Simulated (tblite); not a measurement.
C4H8F3OSi: frequency calculation

System: C4H8F3OSi, multiplicity 2.
Method: GFN2-xTB harmonic vibrations, gas phase (tblite 0.8.0).

It belongs to a series of runs on one base structure; here: H removed from sp3 C.

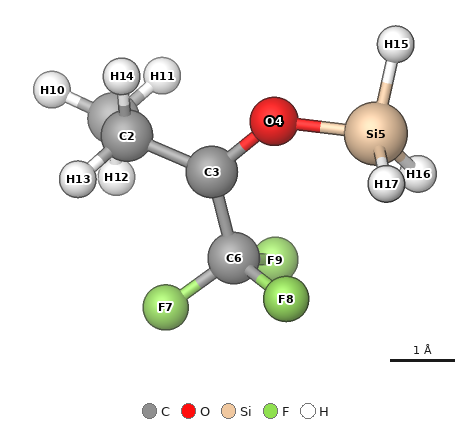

*The structure (ball-and-stick view, seen at a tilt; atoms are numbered from 1 in the order of the input).*

Bond lengths as drawn: C–C 1.48 to 1.54 Å, C–F 1.34 to 1.37 Å, C–H 1.09 Å, C–O 1.33 Å, H–Si 1.45 to 1.46 Å and O–Si 1.64 Å.

Input:
```
{"job": {"kind": "ir", "xc": "GFN2-xTB", "basis": "xTB"}, "charge": 0, "multiplicity": 2}
C     -2.076061     0.256411    -1.017206
C     -1.226004     1.021914     0.012208
C      0.024869     0.296986     0.362759
O      1.163200     0.619426    -0.244736
Si     2.693872     0.017374    -0.244471
C     -0.032538    -0.976570     1.110775
F     -1.138373    -1.089152     1.855691
F      1.019076    -1.142467     1.941616
F     -0.012179    -2.087923     0.314756
H     -2.955713     0.842550    -1.269947
H     -1.501147     0.075652    -1.921776
H     -2.399355    -0.698679    -0.611381
H     -1.825518     1.176391     0.913333
H     -0.942142     1.991403    -0.397928
H      3.195881     0.829319    -1.341645
H      2.687844    -1.416316    -0.518790
H      3.317291     0.295711     1.046835
```

The first line tells a small driver script what to run in tblite; the rest is the geometry in Å.

Machine: 1 CPU thread, shared host.

Run as:
```bash
OMP_NUM_THREADS=1 python <driver script> task.json out
```

What the program printed:
```
mode    cm-1     km/mol
  1      39.0      0.25
  2      44.6      0.52
  3      68.9      1.04
  4     111.8      4.58
  5     124.1      1.24
  6     180.0      1.59
  7     191.2      0.77
  8     241.7      0.39
  9     281.8      0.06
 10     306.3      2.71
 11     392.3      7.50
 12     438.1      5.82
 13     479.9     17.75
 14     529.7     11.08
 15     557.9      2.02
 16     592.3     64.56
 17     635.2     34.75
 18     684.6     66.45
 19     744.9    167.72
 20     775.1     58.49
 21     789.8    165.87
 22     819.1    323.02
 23     856.9     65.67
 24     898.5    297.35
 25     967.6     96.02
 26    1025.7    103.90
 27    1056.6      3.58
 28    1091.4     63.96
 29    1105.1    258.89
 30    1225.4     12.11
 31    1265.4     74.34
 32    1297.1      0.53
 33    1387.0    106.99
 34    1401.9     24.92
 35    1449.6      5.49
 36    1489.6      4.90
 37    1493.2      5.67
 38    2274.2    320.45
 39    2298.2    165.06
 40    2348.0    224.20
 41    2955.4     11.59
 42    3004.2     10.69
 43    3041.7     26.57
 44    3047.3     23.08
 45    3050.1     18.14
```

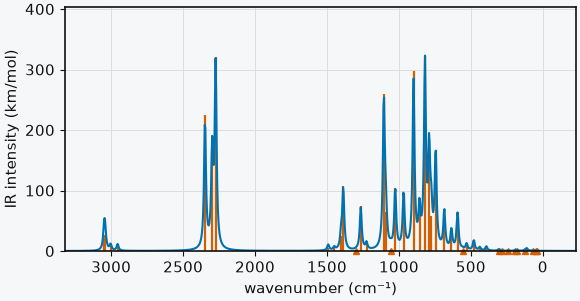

*Harmonic infrared spectrum, unscaled: sticks (degenerate modes added up, dark ones marked on the axis) with a Lorentzian envelope of 16 cm⁻¹ full width, scaled to the tallest stick.*

45 modes from 39 to 3050 cm⁻¹, none imaginary. The strongest line is at 819 cm⁻¹ (323 km/mol).

Key numbers:

```tsv
quantity	value
outcome	converged
total energy	−888.4631 eV
zero-point energy	70.1330 kcal/mol
wall time	0.63 s
peak memory	0.18 GiB
```

Hardware used: one thread of Arm Neoverse V1. The machine was shared with other jobs.
